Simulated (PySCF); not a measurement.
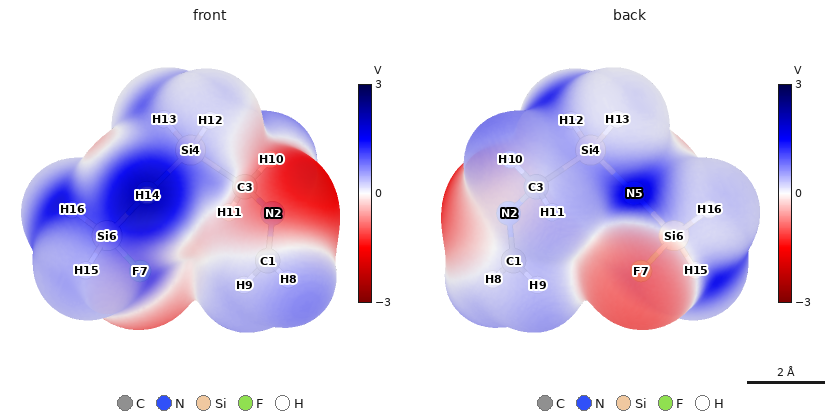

Figure. C₂H₉FN₂Si₂ (SMILES C=NC[SiH2]N[SiH2]F). The molecular electrostatic potential painted on the density surface at 0.002 e/bohr³, seen from the front and from behind; the colour scale runs from red (negative) to blue (positive).

Geometry: GFN2-xTB.

All numbers below come from PBE0/def2-SVPD, SCF density, gas phase in PySCF 2.14.0.

```xyz
16

C    -1.4992    1.8572   -0.3127
N    -1.6421    1.0800    0.6604
C    -1.5449   -0.3260    0.4811
Si    0.1459   -0.8806    1.1934
N     1.4367   -0.2111    0.2396
Si    1.8540   -0.5377   -1.3981
F     0.5623   -0.3207   -2.3363
H    -1.5413    2.9213   -0.1302
H    -1.3381    1.5315   -1.3455
H    -2.3467   -0.7942    1.0538
H    -1.6327   -0.6326   -0.5716
H     0.3396   -0.3553    2.5417
H     0.2255   -2.3425    1.1152
H     1.9711    0.5114    0.6906
H     2.8255    0.4493   -1.8339
H     2.1767   -1.9409   -1.5963
```

### Describe the electrostatic potential map.

The most negative region (about −1.7 V, or −39 kcal/mol for a unit charge) lies over N2, the most positive (about +2.0 V, or +46 kcal/mol for a unit charge) over H14. N2 is a likely acceptor of a hydrogen bond.

### How polar is the molecule by this calculation?

Its dipole moment is 1.52 D.

Time and hardware: the TDDFT PBE0/def2-SVPD run behind this (16 atoms in its input) took 93 s on one thread of Arm Neoverse N1, with a peak memory of 0.88 GiB. The host was shared with other jobs, which can slow a run.
